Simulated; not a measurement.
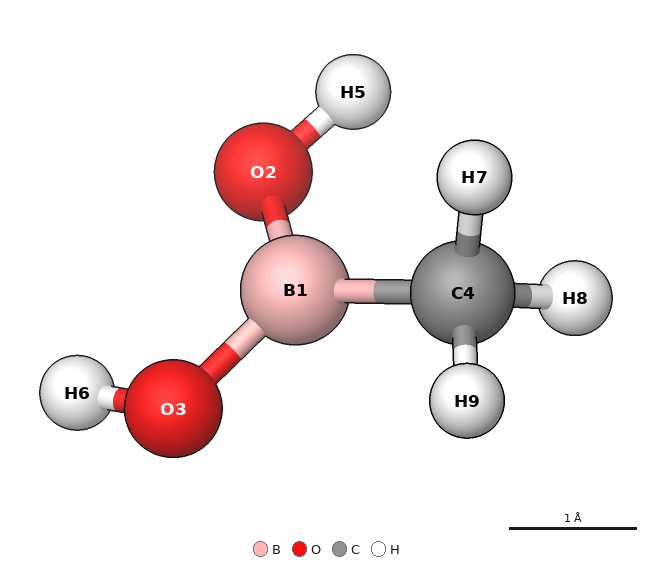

The atoms are numbered. The geometry was computed by an optimisation with PBE0-D4/def2-TZVP.

What are the angles O2–B1–O3, O2–B1–C4, O3–B1–C4, B1–O2–H5, B1–O3–H6, B1–C4–H7, B1–C4–H8, B1–C4–H9?

| angle | degrees |
| --- | --- |
| O2–B1–O3 | 117.0 |
| O2–B1–C4 | 123.2 |
| O3–B1–C4 | 119.8 |
| B1–O2–H5 | 113.4 |
| B1–O3–H6 | 111.8 |
| B1–C4–H7 | 110.8 |
| B1–C4–H8 | 111.4 |
| B1–C4–H9 | 111.9 |

Time and hardware: the PBE0-D4/def2-TZVP relaxation behind this (9 atoms in its input) took 5.5 s of wall time on 4 threads of Arm Neoverse V1. The host was shared, so the time is rough. The program was a development build.
